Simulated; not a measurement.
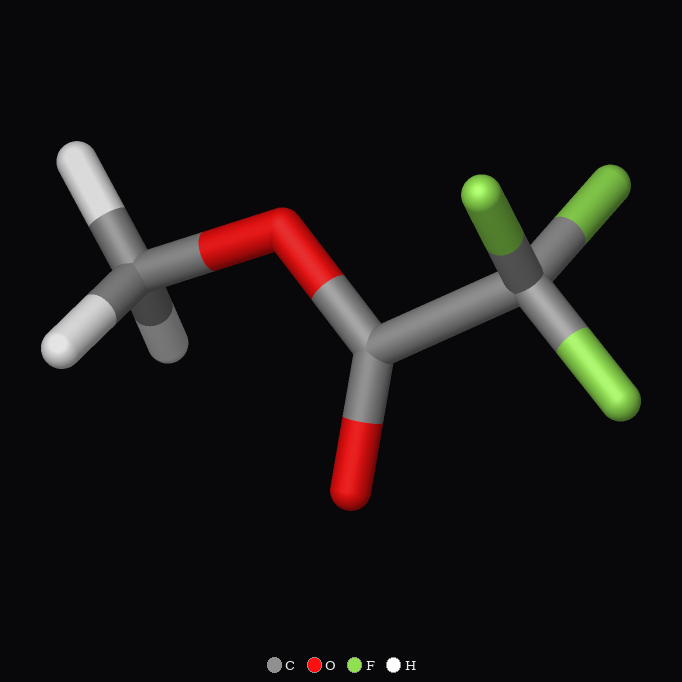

Every bond is drawn as one stick, whatever its order.

Computed geometry: PBE0-D4/def2-TZVP optimisation.

What is the molecular formula?

C3H3F3O2, 11 atoms: 3 carbon, 3 hydrogen, 3 fluorine and 2 oxygen.

Does it have rings?

It has no ring.

How many atoms are distinct by symmetry?

9: 1 C, 1 O, 1 C, 1 O, 1 C, 2 F, 1 F, 1 H, 2 H.

Run time: the PBE0-D4/def2-TZVP relaxation behind this took 14 s of wall time on one NVIDIA H100 GPU, with 2 threads of AMD EPYC 7R13. Shared host and GPU; development build.
